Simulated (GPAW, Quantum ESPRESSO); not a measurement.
# Sn K ELNES/XANES of SnSe (Fm-3m) from DFT, part 2 of 4

Do two independent programs agree on the Sn K edge of SnSe (Fm-3m)? The same cell and functional are run with XSpectra and with GPAW.

Quantum ESPRESSO 7.5 and GPAW 26.7.0; core-hole supercells, plane-wave PAW LDA.

So far. Step 2 (The field without a hole (Quantum ESPRESSO)): On this mesh the highest filled and lowest empty levels lie 0.62 eV apart, but the smearing tails reach them, so the set-up went on as for a metal, with the excited electron kept in a neutral cell. Step 3 (Spectrum without a core hole, Sn atom 1 (Quantum …): Main maxima below 30 eV (height): 4.3 eV (1.12) and 25.7 eV (1.15). A K edge sees empty p states on the absorber.

## 6. Supercell with XCH, Sn atom 1 (Quantum ESPRESSO)

Level of this step: plane-wave PAW DFT, LDA, scalar-relativistic, self-consistent field (Quantum ESPRESSO).

The holes are 6.0 Å apart. The excited electron is kept in the cell, where it fills the lowest empty states and screens the hole.

Input file scf.in:

```
&control
   calculation='scf', prefix='x', pseudo_dir='../pp', outdir='tmp', tprnfor=.true.
/
&system
   ibrav=0, nat=8, ntyp=3, nbnd=50
   ecutwfc=47, ecutrho=280
   occupations='smearing', smearing='mv', degauss=0.015
/
&electrons
   conv_thr=8.0e-08, electron_maxstep=120
   mixing_beta=0.5
/
ATOMIC_SPECIES
Sn0 1.0 Sn.lda-dn-kjpaw-1sch.UPF
Sn 1.0 Sn.lda-dn-kjpaw.UPF
Se 1.0 Se.lda-n-kjpaw.UPF
CELL_PARAMETERS angstrom
  0.00000000 -6.02000000 0.00000000
  -6.02000000 0.00000000 0.00000000
  0.00000000 0.00000000 -6.02000000
ATOMIC_POSITIONS crystal
Sn0  0.00000000 0.00000000 0.00000000
Sn   0.50000000 0.00000000 0.50000000
Sn   0.00000000 0.50000000 0.50000000
Sn   0.50000000 0.50000000 0.00000000
Se   0.50000000 0.50000000 0.50000000
Se   0.00000000 0.50000000 0.00000000
Se   0.50000000 0.00000000 0.00000000
Se   0.00000000 0.00000000 0.50000000
K_POINTS automatic
4 4 4 0 0 0
```

The run is started by

```console
$ OMP_NUM_THREADS=1 mpirun --oversubscribe --bind-to none -np 4 pw.x -nk 4 -in scf.in > scf.out
```

Numbers of over 12 decimals in the logs are rounded to 6 here.

The log of the run:

```text
     [... banner and references ...]
[banner, memory and clock lines left out]
using ibrav=0 with symmetry is DISCOURAGED, use correct ibrav instead

     G-vector sticks info

     bravais-lattice index     =            0
     lattice parameter (alat)  =      11.3762  a.u.
     unit-cell volume          =    1472.2653 (a.u.)^3
     number of atoms/cell      =            8
     number of atomic types    =            3
     number of electrons       =        81.00
     number of Kohn-Sham states=           50
     kinetic-energy cutoff     =      47.0000  Ry
     charge density cutoff     =     280.0000  Ry
     scf convergence threshold =      8.0E-08
     mixing beta               =       0.5000
     number of iterations used =            8  plain     mixing
     Exchange-correlation= SLA  PZ   NOGX NOGC
                           (   1   1   0   0   0   0   0)

     celldm(1)=  11.376151  celldm(2)=   0.000000  celldm(3)=   0.000000
     celldm(4)=   0.000000  celldm(5)=   0.000000  celldm(6)=   0.000000

     crystal axes: (cart. coord. in units of alat)
               a(1) = (   0.000000  -1.000000   0.000000 )
               a(2) = (  -1.000000   0.000000   0.000000 )
               a(3) = (   0.000000   0.000000  -1.000000 )

     reciprocal axes: (cart. coord. in units 2 pi/alat)
               b(1) = ( -0.000000 -1.000000 -0.000000 )
               b(2) = ( -1.000000 -0.000000 -0.000000 )
               b(3) = ( -0.000000 -0.000000 -1.000000 )

     PseudoPot. #1 for Sn:     Pseudo is Projector augmented-wave + core cor, Zval = 15.0

     PseudoPot. #2 for Sn:     Pseudo is Projector augmented-wave + core cor, Zval = 14.0

[...]
Davidson diagonalization with overlap
     ethr =  1.10E-09,  avg # of iterations =  3.2

     End of self-consistent calculation

          k =-0.0000-0.0000-0.0000 (  8121 PWs)   bands (ev):

   -21.3919 -21.3919 -21.3900 -21.3900 -21.3900 -13.7036 -13.7000 -13.7000
   -13.6801 -13.6801 -13.6801 -13.6757 -13.6733 -13.6733 -13.6733 -13.6715
   -13.6715 -13.6576 -13.6576 -13.6576  -6.1926  -4.9610  -4.9610  -4.9168
    -0.0770   1.6437   1.6437   2.2150   2.2150   2.2150   2.4160   3.9840
     3.9840   3.9840   4.1685   4.1685   4.1685   5.5702   5.5702   5.5702
    10.7340  10.7340  10.7340  11.3584  11.3584  11.3584  12.6248  12.6248
    12.6248  13.0461

     [... bands of 9 further k-points ...]

     the Fermi energy is     8.1521 ev

!    total energy              =   -2449.94767110 Ry
     total all-electron energy =    -66639.084643 Ry
     estimated scf accuracy    <       0.00000001 Ry
     smearing contrib. (-TS)   =       0.00004348 Ry
     internal energy E=F+TS    =   -2449.94771459 Ry

     The total energy is F=E-TS. E is the sum of the following terms:
     one-electron contribution =    -262.46020046 Ry
     hartree contribution      =     184.16059052 Ry
     xc contribution           =    -216.80910091 Ry
     ewald contribution        =    -451.06140132 Ry
     one-center paw contrib.   =   -1703.77760241 Ry

     convergence has been achieved in   8 iterations

     Forces acting on atoms (cartesian axes, Ry/au):

     atom    1 type  1   force =    -0.00000000   -0.00000000   -0.00000000
     atom    2 type  2   force =    -0.00000000   -0.00000000   -0.00000000
     atom    3 type  2   force =    -0.00000000   -0.00000000   -0.00000000
[...]
atom    7 type  3   force =    -0.00000000   -0.00000000   -0.00000000
     atom    8 type  3   force =    -0.00000000   -0.00000000   -0.00000000

     Total force =     0.000000     Total SCF correction =     0.000000

     XML data file, charge density, pseudopotentials, collected wavefunctions
```

It took 27 s on 4 MPI ranks of Arm Neoverse V1, shared host; peak memory 0.25 GiB; 1.8 min of CPU time.

Energy with the hole: -906670.936 eV, cores included.

## 7. Spectrum with XCH, Sn atom 1 (Quantum ESPRESSO)

The Lanczos recursion gives the spectrum without computing empty bands; each polarisation needs a run of its own on the full k mesh. xe0 is set between filled and empty states, and states below it are cut, here at the Fermi level, which holds the excited electron. The file of filecore holds the core orbital, taken from the hole-free data set.

Input file xspectra.in:

```
&input_xspectra
   calculation='xanes_dipole', edge='K'
   prefix='x', outdir='tmp', xiabs=1, xe0=8.1521
   xonly_plot=.false., x_save_file='xanes.sav'
   xniter=3000, xcheck_conv=20, xerror=0.005
   xcoordcrys=.false., xepsilon(1)=1, xepsilon(2)=0, xepsilon(3)=0
/
&plot
   xnepoint=57, xemin=-10, xemax=70, terminator=.true., cut_occ_states=.true.
   xgamma=4.25
/
&pseudos
   filecore='../Sn.wfc'
/
&cut_occ
   cut_desmooth=0.1, cut_stepl=0.05, cut_stepu=0.05, cut_ierror=1e-5
/
4 4 4 0 0 0
```

The run is started by

```console
$ OMP_NUM_THREADS=1 mpirun --oversubscribe --bind-to none -np 4 xspectra.x -nk 4 -in xspectra.in > xspectra.out
```

The log of the run:

```text
     [... banner and references ...]
Reading input_file

     calculation: xanes_dipole

     xepsilon  [cartesian coordinates]:   1.000000   0.000000   0.000000

     xonly_plot: FALSE
        => complete calculation: Lanczos + spectrum plot

     filecore (core-wavefunction file): ../Sn.wfc

     main plot parameters:
        cut_occ_states: TRUE
        gamma_mode:  constant
        -> using xgamma [eV]:  4.25
        xemin [eV]: -10.00
        xemax [eV]:  70.00
        xnepoint:   57
        xe0 [eV]:   8.152100 (energy zero read in input file)

     WARNING: variable ef_r is obsolete

                      Reading SCF save directory: x.save

     tmp/x.save/

     Exchange-correlation= PZ
                           (   1   1   0   0   0   0   0)

     G-vector sticks info

                           Getting the Fermi energy

     From SCF save directory:
        ehomo [eV]:    8.3952 (highest occupied level)
        elumo [eV]:    8.7388 (lowest occupied level)
        ef    [eV]:    8.3952

     -> ef (in eV) will be written in x_save_file

                           Energy zero of the spectrum

     -> ef will NOT be used as energy zero of the spectrum
       (because xe0 read in input file)

     G-vector sticks info

     bravais-lattice index     =            0
     lattice parameter (alat)  =      11.3762  a.u.
     unit-cell volume          =    1472.2653 (a.u.)^3
     number of atoms/cell      =            8
     number of atomic types    =            3
     number of electrons       =        81.00
     number of Kohn-Sham states=           50
     kinetic-energy cutoff     =      47.0000  Ry
     charge density cutoff     =     280.0000  Ry
     Exchange-correlation= PZ
                           (   1   1   0   0   0   0   0)

     celldm(1)=  11.376151  celldm(2)=   0.000000  celldm(3)=   0.000000
     celldm(4)=   0.000000  celldm(5)=   0.000000  celldm(6)=   0.000000

     crystal axes: (cart. coord. in units of alat)
               a(1) = (   0.000000  -1.000000   0.000000 )
               a(2) = (  -1.000000   0.000000   0.000000 )
               a(3) = (   0.000000   0.000000  -1.000000 )

     reciprocal axes: (cart. coord. in units 2 pi/alat)
               b(1) = ( -0.000000 -1.000000 -0.000000 )
               b(2) = ( -1.000000 -0.000000 -0.000000 )
               b(3) = ( -0.000000 -0.000000 -1.000000 )

     PseudoPot. #1 for Sn:     Pseudo is Projector augmented-wave + core cor, Zval = 15.0

     PseudoPot. #2 for Sn:     Pseudo is Projector augmented-wave + core cor, Zval = 14.0

     PseudoPot. #3 for Se:     Pseudo is Projector augmented-wave + core cor, Zval =  6.0

     atomic species   valence    mass     pseudopotential
     Sn0              15.00     1.00000     Sn( 1.00)
     Sn               14.00     1.00000     Sn( 1.00)
     Se                6.00     1.00000     Se( 1.00)

     48 Sym. Ops., with inversion, found

   Cartesian axes

     site n.     atom                  positions (alat units)
         1        Sn0    tau(   1) = (   0.0000000   0.0000000   0.0000000  )
         2        Sn     tau(   2) = (   0.0000000  -0.5000000  -0.5000000  )
         3        Sn     tau(   3) = (  -0.5000000   0.0000000  -0.5000000  )
         4        Sn     tau(   4) = (  -0.5000000  -0.5000000   0.0000000  )
         5        Se     tau(   5) = (  -0.5000000  -0.5000000  -0.5000000  )
         6        Se     tau(   6) = (  -0.5000000   0.0000000   0.0000000  )
         7        Se     tau(   7) = (   0.0000000  -0.5000000   0.0000000  )
         8        Se     tau(   8) = (   0.0000000   0.0000000  -0.5000000  )

     number of k points=    64  Marzari-Vanderbilt smearing, width (Ry)=  0.0150
                       cart. coord. in units 2pi/alat
        k(    1) = (  -0.0000000  -0.0000000  -0.0000000), wk =   0.0312500
        k(    2) = (  -0.0000000  -0.0000000  -0.2500000), wk =   0.0312500
        k(    3) = (  -0.0000000  -0.0000000  -0.5000000), wk =   0.0312500
        k(    4) = (  -0.0000000  -0.0000000  -0.7500000), wk =   0.0312500
        k(    5) = (  -0.2500000  -0.0000000  -0.0000000), wk =   0.0312500
[...]
k(   62) = (  -0.7500000  -0.7500000  -0.2500000), wk =   0.0312500
        k(   63) = (  -0.7500000  -0.7500000  -0.5000000), wk =   0.0312500
        k(   64) = (  -0.7500000  -0.7500000  -0.7500000), wk =   0.0312500

     Dense  grid:   116489 G-vectors     FFT dimensions: (  64,  64,  64)

     Smooth grid:    64085 G-vectors     FFT dimensions: (  50,  50,  50)

     The potential is recalculated from file :
     tmp/x.save/charge-density

     Starting wfcs are   52 atomic wfcs
     Checking if some PAW data can be deallocated...

               Reading core wavefunction file for the absorbing atom

     ../Sn.wfc successfully read

                              Attributing the PAW radii
                     for the absorbing atom [units: Bohr radius]

        PAW proj 1: r_paw(l= 0)= 3.00  (1.5*r_cut)
        PAW proj 2: r_paw(l= 0)= 3.00  (1.5*r_cut)
        PAW proj 3: r_paw(l= 1)= 3.45  (1.5*r_cut)
        PAW proj 4: r_paw(l= 1)= 3.45  (1.5*r_cut)
        PAW proj 5: r_paw(l= 2)= 2.40  (1.5*r_cut)
        PAW proj 6: r_paw(l= 2)= 2.40  (1.5*r_cut)

        NB: The calculation will not necessary use all these r_paw values.
            - For a edge in the electric-dipole approximation,
              only the r_paw(l=1) values are used.
            - For a K edge in the electric-quadrupole approximation,
              only the r_paw(l=2) values are used.

            - For a L2 or L3 edge in the electric-quadrupole approximation,

              all projectors (s, p and d) are used.

                          Starting XANES calculation
                     in the electric dipole approximation

     Method of calculation based on the Lanczos recursion algorithm
        - STEP 1: Construction of a kpoint-dependent Lanczos basis,
          in which the Hamiltonian is tridiagonal (each 'iter'
          corresponds to the calculation of one more Lanczos vector)
        - STEP 2: Calculation of the cross-section as a continued fraction
          averaged over the k-points.

     ... Begin STEP 1 ...

        Radial transition matrix element(s) used in the calculation of the
        initial vector of the Lanczos basis (|tilde{phi}_abs> normalized)
        | For PAW proj. (l=1) #1: radial matrix element =   0.001160904
        | For PAW proj. (l=1) #2: radial matrix element =   0.002120382

NB: the    16 k-point are not all listed below because npool=  4
        |-------------------------------------------------------------
        ! k-point #     1:  (-0.0000, -0.0000, -0.0000),  0.0312,   1
        |-------------------------------------------------------------
 okvan= T
        |   Norm of the initial Lanczos vector: 0.15720810E-02
        |   Estimated error at iter     20:   1.05660813
        |   Estimated error at iter     40:   0.07764395
        |   Estimated error at iter     60:   0.02459070
        !   => CONVERGED at iter     80 with error=  0.00422836
        |-------------------------------------------------------------
        ! k-point #     2:  (-0.0000, -0.0000, -0.2500),  0.0312,   1
        |-------------------------------------------------------------
 okvan= T
        |   Norm of the initial Lanczos vector: 0.15720782E-02
        |   Estimated error at iter     20:   1.05647060
        |   Estimated error at iter     40:   0.04395336
[...]
!   => CONVERGED at iter    100 with error=  0.00162208
        |-------------------------------------------------------------
     [... 13 further k-points ...]
        ! k-point #    16:  (-0.7500, -0.0000, -0.7500),  0.0312,   1
        |-------------------------------------------------------------
 okvan= T
        |   Norm of the initial Lanczos vector: 0.15720731E-02
[...]
|   Estimated error at iter     40:   0.04056180
        |   Estimated error at iter     60:   0.01266887
        |   Estimated error at iter     80:   0.00671354
        !   => CONVERGED at iter    100 with error=  0.00209725

     Results of STEP 1 successfully written in x_save_file
     x_save_file name:
     ->  xanes.sav
     x_save_file version:  2

     ... End STEP 1 ...

     ... Begin STEP 2 ...

     The spectrum is calculated using the following parameters:
        xe0 [eV]:    8.1521
        the occupied states are elimintate from the spectrum
        xemin [eV]: -10.00
        xemax [eV]:  70.00
        xnepoint:   57
        constant broadening parameter [eV]:    4.250
        Core level energy [eV]: -0.2920E+05
         (from electron binding energy of neutral atoms in X-ray data booklet)

     Cross-section successfully written in xanes.dat

     ... End STEP 2 ...

                                END JOB XSpectra
```

The job ended after 14 s (4 MPI ranks; peak memory 0.17 GiB; 54 s of CPU time).

The Sn K spectrum, Sn atom 1, excited-electron core hole (neutral cell) (energy from the energy zero of the input (xe0, at the border of filled and empty states); intensity scaled to a mean of 1 over the first 20 eV; the points at xe0, where the cut of filled states can leave a spike, are interpolated):

| E (eV) | intensity |
| --- | --- |
| -2.0 | 0.64 |
| -0.5 | 0.83 |
| 1.0 | 1.02 |
| 2.5 | 1.11 |
| 4.0 | 1.09 |
| 5.5 | 1.01 |
| 7.0 | 0.94 |
| 8.5 | 0.92 |
| 10.0 | 0.93 |
| 11.5 | 0.95 |
| 13.0 | 0.96 |
| 14.5 | 0.99 |
| 16.0 | 1.01 |
| 17.5 | 1.02 |
| 19.0 | 1.03 |
| 20.5 | 1.06 |
| 22.0 | 1.11 |
| 23.5 | 1.15 |
| 25.0 | 1.17 |
| 26.5 | 1.17 |
| 28.0 | 1.15 |
| 29.5 | 1.12 |
| 31.0 | 1.11 |

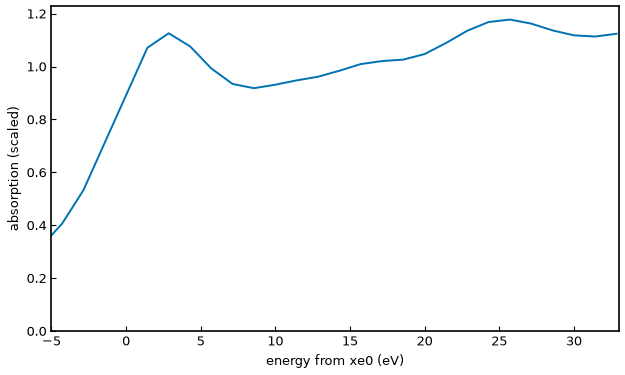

The Sn K edge, Sn atom 1, excited-electron core hole (neutral cell): main maxima at 2.9 and 25.7 eV.

Main maxima below 30 eV (height): 2.9 eV (1.13) and 25.7 eV (1.18). 

## 8. The field without a hole (GPAW)

The second program starts from its own ground state, on the same cell and functional.

Input file scf.py:

```python
import numpy as np
from ase import Atoms
from ase.parallel import parprint, paropen
from gpaw import GPAW, PW, FermiDirac, Mixer, MixerDif, setup_paths
from gpaw.test import gen
setup_paths.insert(0, '.')
gen('Sn', name='nch1s', xcname='LDA', corehole=(1, 0, 0), write_xml=True)
from gpaw.mpi import world
world.barrier()

atoms = Atoms('SnSe',
    cell=[[0, 3.01, 3.01],
     [3.01, 0, 3.01],
     [3.01, 3.01, 0]],
    scaled_positions=[[0, 0, 0],
     [0.5, 0.5, 0.5]],
    pbc=True)
atoms.calc = calc = GPAW(legacy_gpaw=True, mode=PW(500), xc='LDA', setups={0: 'nch1s'},
    kpts={'size': (7, 7, 7), 'gamma': True}, occupations=FermiDirac(0.05),
    charge=0, mixer=Mixer(0.1, 5, 50), maxiter=150,
    convergence={'density': 0.0001}, txt='scf.txt')
energy = atoms.get_potential_energy() + calc.get_reference_energy()
ef = calc.get_fermi_level()
out = dict(energy=energy, fermi=ef, forces=atoms.get_forces().tolist())
parprint(f'all-electron energy {energy:.4f} eV, Fermi level {ef:.4f} eV')
ev = np.array([[calc.get_eigenvalues(k, s) for k in range(len(calc.get_ibz_k_points()))] for s in range(calc.get_number_of_spins())])
out['homo'], out['lumo'], out['counts'] = ev[ev < ef].max(), ev[ev > ef].min(), sorted(set((ev < ef).sum((0, 2)).tolist()))
out['filled'] = (ev[:, 0] < ef).sum(1).tolist()
import json
with paropen('out.json', 'w') as f:
    json.dump(out, f)
```

The run is started by

```console
$ OMP_NUM_THREADS=1 mpirun -n 4 gpaw python scf.py
```

The log of the run:

```text
Input parameters:
  convergence: {density: 0.0001}
  kpts: {gamma: True,
         size: (7, 7, 7)}
  maxiter: 150
  mixer: {backend: pulay,
          beta: 0.1,
          method: separate,
          nmaxold: 5,
          weight: 50}
  mode: {ecut: 500.0,
         name: pw}
  occupations: {fixmagmom: False,
                name: fermi-dirac,
                width: 0.05}
  setups: {0: nch1s}

Initialize ...

[...]
*s    :     0.603157
5p(2) :    -0.142200     1.024228
*p    :     0.857800
4d(10):    -0.952163     0.215312
*d    :     0.047837
--------------------------------

Diagonalizing with gridspacing h=0.050

state   all-electron     PAW
-------------------------------
5s:      -0.396843    -0.397377
5p:      -0.142200    -0.142842
4d:      -0.952163    -0.953074
*f:                    0.066259
-------------------------------
all-electron energy -233892.4519 eV, Fermi level 5.9560 eV
[key lines of the parts left out:]
Converged after 11 iterations.
Dipole moment: (0.000000, 0.000000, 0.000000) |e|*Ang
Free energy:     -9.691446
Fermi level: 5.95596
```

The mesh shows a gap of 0.73 eV, so the hole is first treated in a charged cell, without the excited electron.

[end of part 2 of 4]

[Banner, clock and machine lines of the logs are left out without a mark of their own.]

[Logs are printed without paths, hosts, clocks, repeated set-up lines and the standing remarks that a program may print on its own settings, such as how far it seeks lower states.]

[Hosts, paths, dates, database ids (printed as entryN), source tags and the programs' standing remarks are cut or masked in the printed files.]

[Lists of maxima count a maximum above −3 eV only where it reaches 4 % of the highest in the window and stands out from its surroundings by 2 % of it (1.5 % where it reaches 55 %); shoulders and weaker maxima are passed over, and of the rest the first, up to two pre-edge ones and the few strongest are named.]
